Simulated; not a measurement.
Molecular dynamics of Si2NH7 (part 1 of 2)

Si2NH7, computed with RKS B3LYP-D4/6-31G*.

One setting was made poor on purpose. It belongs to a series of runs on one base structure; here: dynamics from the start.

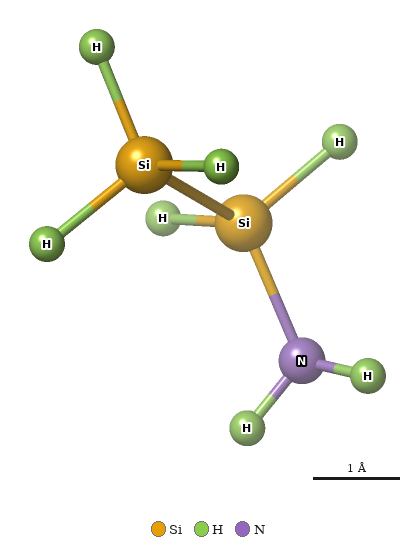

Figure 1. The structure as given in the input (ball-and-stick view, seen at a tilt).

Results in brief

- outcome: finished
- mean temperature over the second half: 14927 K
- trajectory: 40 steps, 120 fs
- ensemble: nvt_nose_hoover
- temperature in the input: 1000.0 K
- time step: 3.0 fs
- potential energy (last step): −17342.0255 eV
- mean-field energy (last step): −17341.7883 eV
- largest force (length of the vector) (last step): 5.121 eV/Å
- hardware: 1 thread of Arm Neoverse V1, 24 GiB of memory available, shared host
- wall time: 2.6 min
- peak memory: 0.14 GiB

Notes

A deliberately poor setting: time step. So short a trajectory is not equilibrated. The mean temperature stays far from the 1000 K of the thermostat over the second half: the run isn't equilibrated. The integration failed: the conserved energy drifts or the temperature runs away, so the later frames and the averages aren't results; the time step is too long for this system.

Input
```yaml
crystal:
  periodic: [false, false, false]
  atoms:
    - { symbol: Si, position_ang: [0.052907, -0.05197, -0.08805] }
    - { symbol: Si, position_ang: [0.000366, -0.011766, 2.268878] }
    - { symbol: H, position_ang: [-1.388524, -0.1338, 2.801438] }
    - { symbol: H, position_ang: [0.807048, -1.131311, 2.837319] }
    - { symbol: H, position_ang: [0.580002, 1.25998, 2.792556] }
    - { symbol: "N", position_ang: [1.630541, 0.070142, -0.824588] }
    - { symbol: H, position_ang: [2.274337, -0.703537, -0.701089] }
    - { symbol: H, position_ang: [2.131051, 0.947522, -0.736281] }
    - { symbol: H, position_ang: [-0.761607, 1.085916, -0.599245] }
    - { symbol: H, position_ang: [-0.553219, -1.331174, -0.552337] }
basis:
  gaussian: { orbitals: "6-31G*" }
hamiltonian:
  xc: b3lyp
  dispersion: d4
md:
  timestep: 3.0
  n_steps: 40
  ensemble: nvt_nose_hoover
  temperature: 1000.0
  initial_velocities: maxwell_boltzmann
  seed: 72778
```

Launched with:
```bash
dft run input.yaml --threads 1 --pin off --max-ram 2048MiB --backend cpu --events-out ev --progress --plain --runs-dir out
```

The program's output
```
Engine: dft, aarch64-unknown-linux-gnu
Functional definition: B3LYP
  parameter a0 = 0.2
  parameter ax = 0.72
  parameter ac = 0.81
  exchange = (1 - a0 - ax)*slater_x + ax*b88_x + a0*exact_x
  correlation = (1 - ac)*vwn_rpa_c + ac*lyp_c
744 factors; integrals over basis functions are off by at most 5.6e-4 eV
mean field evaluation 1: about -17354.1792 eV, gradient 5.3e1 eV
mean field evaluation 2: about -17343.4434 eV, gradient 8.3e1 eV
mean field evaluation 4: about -17359.7174 eV, gradient 1.9e0 eV
mean field evaluation 8: about -17359.7419 eV, gradient 6.4e-2 eV
mean field evaluation 16: about -17359.7419 eV, gradient 2.3e-5 eV
mean field -17359.74193814 eV, -637.9587493710 hartree, gradient 2.3e-5 eV, S^2 0.000000; 0 other end points of the search recorded, 0 dependent functions left out
the calculation of the forces begins
reference -17359.74218799 eV, -637.9587585528 hartree; 21, 21 occupied and 46, 46 virtual orbitals, 744 factors
md step     0: t =     0.00 fs  T =  1000.0 K  F+E_penalty+E_count = -17360.03667901 eV  E_kin = 1.034080 eV  conserved = -17359.00259902 eV  (25 SCF iters)
these checks for a lower state are left out or cut short: starts, cluster_reference, orbital_swaps, neighbouring_geometries, increment
744 factors; integrals over basis functions are off by at most 5.7e-4 eV
mean field -17358.57963143 eV, -637.9160353873 hartree, gradient 1.0e-5 eV, S^2 0.000000; 0 other end points of the search recorded, 0 dependent functions left out
[... from here on the field's lines of each further geometry are left out, up to the last ...]
md step     1: t =     3.00 fs  T =   460.4 K  F+E_penalty+E_count = -17358.87932305 eV  E_kin = 0.476048 eV  conserved = -17358.40333283 eV  (27 SCF iters, 9 dispersion substeps)
md step     2: t =     6.00 fs  T =   402.0 K  F+E_penalty+E_count = -17358.58790458 eV  E_kin = 0.415717 eV  conserved = -17358.17267637 eV  (27 SCF iters, 9 dispersion substeps)
md step     3: t =     9.00 fs  T =   717.6 K  F+E_penalty+E_count = -17359.04788532 eV  E_kin = 0.742005 eV  conserved = -17358.30754852 eV  (27 SCF iters, 9 dispersion substeps)
md step     4: t =    12.00 fs  T =  6825.9 K  F+E_penalty+E_count = -17355.72955424 eV  E_kin = 7.058530 eV  conserved = -17348.67339824 eV  (28 SCF iters, 9 dispersion substeps)
md step     5: t =    15.00 fs  T = 35008.3 K  F+E_penalty+E_count = -17352.37030896 eV  E_kin = 36.201344 eV  conserved = -17315.72678041 eV  (41 SCF iters, 23 dispersion substeps)
md step     6: t =    18.00 fs  T = 32735.3 K  F+E_penalty+E_count = -17349.03558852 eV  E_kin = 33.850933 eV  conserved = -17312.33580341 eV  (41 SCF iters, 49 dispersion substeps)
md step     7: t =    21.00 fs  T = 27690.2 K  F+E_penalty+E_count = -17347.79999303 eV  E_kin = 28.633897 eV  conserved = -17312.52931166 eV  (40 SCF iters, 49 dispersion substeps)
md step     8: t =    24.00 fs  T = 23454.2 K  F+E_penalty+E_count = -17347.52723774 eV  E_kin = 24.253505 eV  conserved = -17312.61094739 eV  (39 SCF iters, 49 dispersion substeps)
md step     9: t =    27.00 fs  T = 20496.4 K  F+E_penalty+E_count = -17347.70762448 eV  E_kin = 21.194953 eV  conserved = -17312.35207703 eV  (35 SCF iters, 49 dispersion substeps)
md step    10: t =    30.00 fs  T = 19540.6 K  F+E_penalty+E_count = -17349.48494118 eV  E_kin = 20.206536 eV  conserved = -17312.28572392 eV  (33 SCF iters, 49 dispersion substeps)
md step    11: t =    33.00 fs  T = 17464.5 K  F+E_penalty+E_count = -17351.60593674 eV  E_kin = 18.059705 eV  conserved = -17314.26252796 eV  (38 SCF iters, 49 dispersion substeps)
md step    12: t =    36.00 fs  T = 40857.7 K  F+E_penalty+E_count = -17344.48064835 eV  E_kin = 42.250148 eV  conserved = -17279.36543219 eV  (39 SCF iters, 49 dispersion substeps)
md step    13: t =    39.00 fs  T = 117071.7 K  F+E_penalty+E_count = -17345.28222868 eV  E_kin = 121.061452 eV  conserved = -17186.52185939 eV  (290 SCF iters, 45 dispersion substeps)
md step    14: t =    42.00 fs  T = 88259.8 K  F+E_penalty+E_count = -17344.65871947 eV  E_kin = 91.267737 eV  conserved = -17186.41415072 eV  (66 SCF iters, 79 dispersion substeps)
md step    15: t =    45.00 fs  T = 65678.0 K  F+E_penalty+E_count = -17344.52110093 eV  E_kin = 67.916305 eV  conserved = -17186.36588790 eV  (64 SCF iters, 79 dispersion substeps)
md step    16: t =    48.00 fs  T = 49948.3 K  F+E_penalty+E_count = -17344.03053371 eV  E_kin = 51.650547 eV  conserved = -17186.33862662 eV  (51 SCF iters, 79 dispersion substeps)
md step    17: t =    51.00 fs  T = 38937.4 K  F+E_penalty+E_count = -17344.04538379 eV  E_kin = 40.264370 eV  conserved = -17186.35321479 eV  (74 SCF iters, 79 dispersion substeps)
md step    18: t =    54.00 fs  T = 30659.4 K  F+E_penalty+E_count = -17344.22728390 eV  E_kin = 31.704282 eV  conserved = -17186.46021074 eV  (53 SCF iters, 79 dispersion substeps)
md step    19: t =    57.00 fs  T = 24171.6 K  F+E_penalty+E_count = -17343.88069307 eV  E_kin = 24.995397 eV  conserved = -17186.23380795 eV  (138 SCF iters, 79 dispersion substeps)
md step    20: t =    60.00 fs  T = 19656.5 K  F+E_penalty+E_count = -17344.35921561 eV  E_kin = 20.326425 eV  conserved = -17186.32234154 eV  (54 SCF iters, 79 dispersion substeps)
md step    21: t =    63.00 fs  T = 15896.7 K  F+E_penalty+E_count = -17344.35222023 eV  E_kin = 16.438445 eV  conserved = -17186.28056544 eV  (44 SCF iters, 79 dispersion substeps)
md step    22: t =    66.00 fs  T = 13302.8 K  F+E_penalty+E_count = -17344.74652723 eV  E_kin = 13.756193 eV  conserved = -17186.28202928 eV  (56 SCF iters, 79 dispersion substeps)
md step    23: t =    69.00 fs  T = 11466.8 K  F+E_penalty+E_count = -17345.41930405 eV  E_kin = 11.857601 eV  conserved = -17186.35964990 eV  (49 SCF iters, 79 dispersion substeps)
md step    24: t =    72.00 fs  T =  9741.3 K  F+E_penalty+E_count = -17345.58861219 eV  E_kin = 10.073251 eV  conserved = -17186.26741715 eV  (54 SCF iters, 79 dispersion substeps)
md step    25: t =    75.00 fs  T =  8550.8 K  F+E_penalty+E_count = -17346.17846565 eV  E_kin = 8.842260 eV  conserved = -17186.39395954 eV  (48 SCF iters, 79 dispersion substeps)
md step    26: t =    78.00 fs  T =  7564.3 K  F+E_penalty+E_count = -17346.48255152 eV  E_kin = 7.822092 eV  conserved = -17186.28222872 eV  (46 SCF iters, 79 dispersion substeps)
md step    27: t =    81.00 fs  T =  7259.3 K  F+E_penalty+E_count = -17347.74635892 eV  E_kin = 7.506723 eV  conserved = -17186.58539420 eV  (44 SCF iters, 79 dispersion substeps)
md step    28: t =    84.00 fs  T =  7384.4 K  F+E_penalty+E_count = -17348.63875129 eV  E_kin = 7.636076 eV  conserved = -17186.12275941 eV  (49 SCF iters, 79 dispersion substeps)
md step    29: t =    87.00 fs  T =  6016.1 K  F+E_penalty+E_count = -17346.59222732 eV  E_kin = 6.221146 eV  conserved = -17184.39866754 eV  (47 SCF iters, 79 dispersion substeps)
md step    30: t =    90.00 fs  T =  4417.4 K  F+E_penalty+E_count = -17345.81252767 eV  E_kin = 4.567952 eV  conserved = -17184.44778006 eV  (43 SCF iters, 79 dispersion substeps)
md step    31: t =    93.00 fs  T =  5044.3 K  F+E_penalty+E_count = -17347.16088016 eV  E_kin = 5.216179 eV  conserved = -17184.42334709 eV  (36 SCF iters, 79 dispersion substeps)
md step    32: t =    96.00 fs  T = 12411.9 K  F+E_penalty+E_count = -17344.40585526 eV  E_kin = 12.834930 eV  conserved = -17172.71046307 eV  (42 SCF iters, 79 dispersion substeps)
md step    33: t =    99.00 fs  T = 45617.1 K  F+E_penalty+E_count = -17342.82856109 eV  E_kin = 47.171732 eV  conserved = -17131.64618567 eV  (101 SCF iters, 81 dispersion substeps)
md step    34: t =   102.00 fs  T = 36381.5 K  F+E_penalty+E_count = -17342.37244400 eV  E_kin = 37.621424 eV  conserved = -17131.71293870 eV  (46 SCF iters, 81 dispersion substeps)
md step    35: t =   105.00 fs  T = 28296.2 K  F+E_penalty+E_count = -17342.01638351 eV  E_kin = 29.260497 eV  conserved = -17131.64878907 eV  (42 SCF iters, 81 dispersion substeps)
md step    36: t =   108.00 fs  T = 22370.8 K  F+E_penalty+E_count = -17342.36451813 eV  E_kin = 23.133234 eV  conserved = -17131.72651715 eV  (55 SCF iters, 81 dispersion substeps)
md step    37: t =   111.00 fs  T = 17796.9 K  F+E_penalty+E_count = -17342.54661360 eV  E_kin = 18.403447 eV  conserved = -17131.74297825 eV  (60 SCF iters, 81 dispersion substeps)
md step    38: t =   114.00 fs  T = 14071.9 K  F+E_penalty+E_count = -17342.36997456 eV  E_kin = 14.551442 eV  conserved = -17131.72591908 eV  (58 SCF iters, 81 dispersion substeps)
md step    39: t =   117.00 fs  T = 11175.7 K  F+E_penalty+E_count = -17342.13576918 eV  E_kin = 11.556522 eV  conserved = -17131.71651608 eV  (59 SCF iters, 81 dispersion substeps)
the calculation of the forces begins
reference -17341.78828479 eV, -637.2989647799 hartree; 21, 21 occupied and 46, 46 virtual orbitals, 744 factors
744 factors; integrals over basis functions are off by at most 6.1e-4 eV
mean field evaluation 544: about -17314.6582 eV, gradient 4.4e1 eV
mean field evaluation 576: about -17341.7877 eV, gradient 8.4e-5 eV
mean field evaluation 608: about -17341.7537 eV, gradient 1.5e0 eV
mean field evaluation 640: about -17341.7661 eV, gradient 1.2e0 eV
mean field -17341.78768991 eV, -637.2989429184 hartree, gradient 2.8e-6 eV, S^2 0.000000; 6 other end points of the search recorded, 0 dependent functions left out
the calculation of the forces begins
reference -17341.78828479 eV, -637.2989647799 hartree; 21, 21 occupied and 46, 46 virtual orbitals, 744 factors
md step    40: t =   120.00 fs  T =  9040.4 K  F+E_penalty+E_count = -17342.02486133 eV  E_kin = 9.348488 eV  conserved = -17131.71342000 eV  (445 SCF iters, 81 dispersion substeps)
```

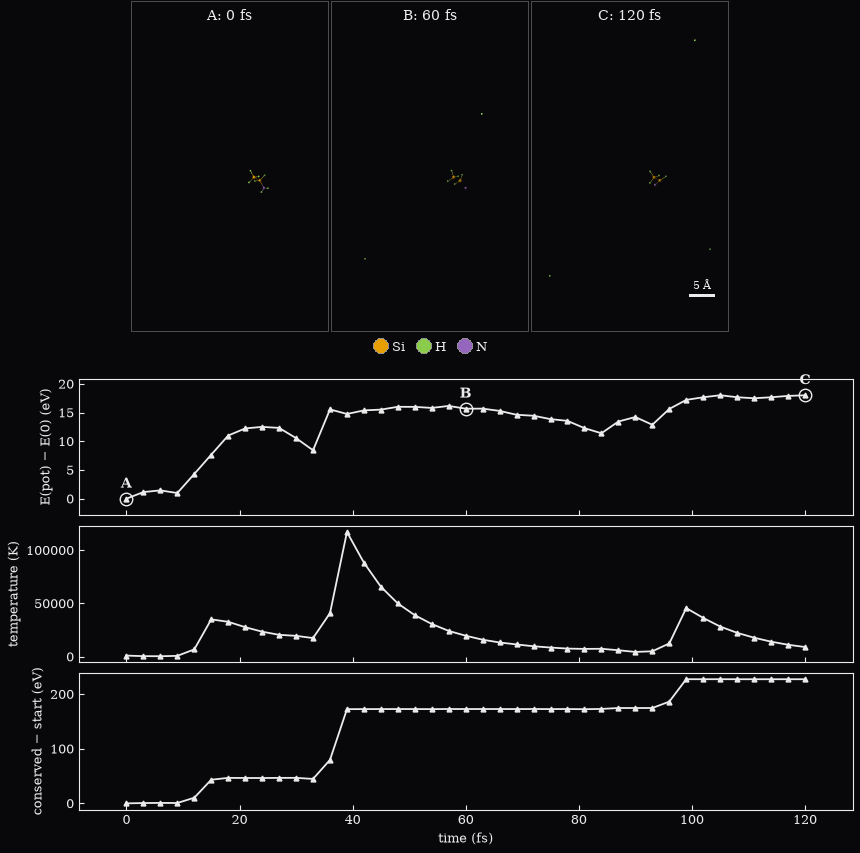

Figure 2. Frames of the molecular dynamics (ball-and-stick, seen at a tilt) above the curves, on which the letters mark them. The trajectory kept here has 41 frames over 120 fs. The temperature starts at 1000 K, ranges from 402 to 117072 K and averages 14927 K over the second half. The potential energy ends 18.012 eV above its first value. The conserved quantity stays within 230 eV. After an unweighted best fit of the last frame on the first, the root-mean-square displacement is 15.36 Å, and H8 has moved furthest (35.31 Å).

```
Total energy: -17342.02545621 eV, -637.3076806687 hartree
Atom 0 at     0.035406     0.352893    -0.362897 Å, force    -0.748502    -3.640903    -3.522416 eV/Å
Atom 1 at     0.224350     0.023787     1.830021 Å, force     0.262226     0.098288     1.635790 eV/Å
Atom 2 at    -1.163127    -0.291550     2.316966 Å, force     0.351835     0.023230     0.013342 eV/Å
Atom 3 at     1.216020    -1.044102     2.114479 Å, force    -0.152615    -0.026191     0.065166 eV/Å
Atom 4 at     0.708580     1.327033     2.418868 Å, force    -0.178064    -0.331708    -0.035974 eV/Å
Atom 5 at    -0.107376    -1.171691    -1.357742 Å, force     0.418377     3.818402     2.205067 eV/Å
Atom 6 at    14.649605   -25.263360     6.853848 Å, force    -0.000182     0.000412     0.000123 eV/Å
Atom 7 at    -7.699829    24.600023    29.678848 Å, force     0.000165    -0.000367    -0.000202 eV/Å
Atom 8 at    -0.465517     1.707043    -0.717924 Å, force     0.050590     0.060090    -0.363206 eV/Å
Atom 9 at    14.240120     3.943894    -9.528824 Å, force    -0.003831    -0.001254     0.002309 eV/Å
Dipole moment:    -0.625143     0.385314    -0.268576 e Å
```

Trajectory as extended XYZ (Å, eV, eV/Å), 20 of the 41 frames kept, from step=0 to step=40
```
10
Properties=species:S:1:pos:R:3:forces:R:3 step=0 time_fs=0.0 energy=-17360.03668 temperature=1000.0
Si    0.0529   -0.0520   -0.0880   -0.0025   0.0022  -0.0035
Si    0.0004   -0.0118    2.2689   -0.0048   0.0015   0.0058
H    -1.3885   -0.1338    2.8014    0.0056   0.0011  -0.0024
H     0.8070   -1.1313    2.8373   -0.0008   0.0015   0.0002
H     0.5800    1.2600    2.7926   -0.0007  -0.0039  -0.0006
N     1.6305    0.0701   -0.8246    0.0014  -0.0049  -0.0021
H     2.2743   -0.7035   -0.7011    0.0006  -0.0045  -0.0005
H     2.1311    0.9475   -0.7363   -0.0005   0.0084   0.0009
H    -0.7616    1.0859   -0.5992    0.0007  -0.0007   0.0017
H    -0.5532   -1.3312   -0.5523    0.0009  -0.0008   0.0005
10
Properties=species:S:1:pos:R:3:forces:R:3 step=2 time_fs=6.0 energy=-17358.58791 temperature=402.0
Si    0.0502   -0.0682   -0.0517   -0.4518  -0.5901  -1.9865
Si   -0.0039   -0.0069    2.2447    0.3731  -0.0431   0.7112
H    -1.4000   -0.1475    2.7291   -0.0621   0.0554   0.1353
H     0.8436   -1.0736    2.8326   -0.0998  -0.3775  -0.0556
H     0.6803    1.1813    2.8386   -0.2964   0.2286  -0.2042
N     1.6231    0.1216   -0.8432    1.0988  -7.1299   1.0420
H     2.3999   -0.8029   -0.5559   -3.2378   2.8257  -1.0972
H     2.3112    0.7779   -0.7931    1.5346   3.4049   0.3346
H    -0.6632    1.1022   -0.6605   -0.2189  -0.1252   0.3167
H    -0.7841   -1.4421   -0.6287    1.3603   1.7512   0.8039
```
